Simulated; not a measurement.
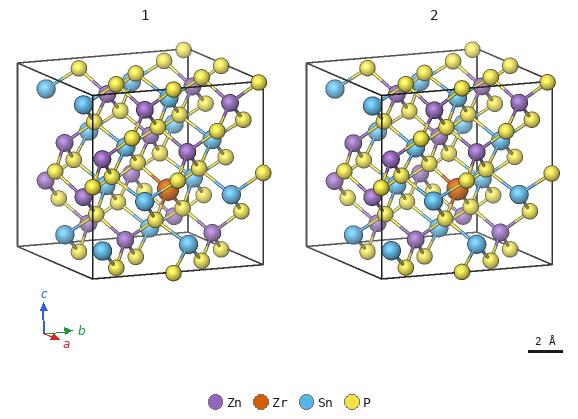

Two geometries of a defect cell of composition Zn₁₅ZrSn₁₆P₃₂ (cell charge +1), drawn at one scale. One is the start of a relaxation, the other its converged end. The picture is a ball-and-stick view of the cell of the calculation (origin shifted), seen slightly off an axis.

All numbers below come from an electronic-structure code, DFT, PBEsol, PAW, plane waves. (plane-wave cutoff 420 eV; k-point mesh 1 × 1 × 1; mesh shifted by (0.25, 0.25, 0.25); collinear spin; atoms relaxed in a fixed cell; force threshold 0.03 eV/Å; at most 80 steps)

### Which one is relaxed?

Structure 1 is the relaxed one. The energy falls by 1.139 eV per cell of the calculation in 4 geometry steps. The largest force component goes from 1.6 to 0.017 eV/Å. The largest move is that of a P atom, 0.19 Å along [−2 −2 1]. By element the largest moves are P 0.19 Å, Sn 0.11 Å, Zn 0.09 Å, Zr 0.04 Å. The cell doesn't change. Among the contacts that change: P–Zr 2.336 → 2.520 Å, P–Zr 2.380 → 2.503 Å, P–Zn 2.426 → 2.353 Å, P–Sn 2.583 → 2.514 Å. Among the angles between lasting bonds that change: P–Zn–P 112.6° → 106.1°, P–Sn–P 108.7° → 102.9°, P–Zn–P 110.5° → 104.7°.

Limits of the set-up: the cell is charged, on a uniform background, and energies carry no finite-size correction.

The PBEsol relaxation behind this (64 atoms in its input) took 12 s of wall time on one NVIDIA GB200 GPU, with 8 threads of Arm Neoverse V2. Command: `dft run in.yaml --threads 8 --pin off --max-ram 118750MiB --runs-dir r --events-out ev --progress --plain --backend cuda --devices 0, --max-vram 170GiB`. The host was shared with other jobs. The program was a development build.
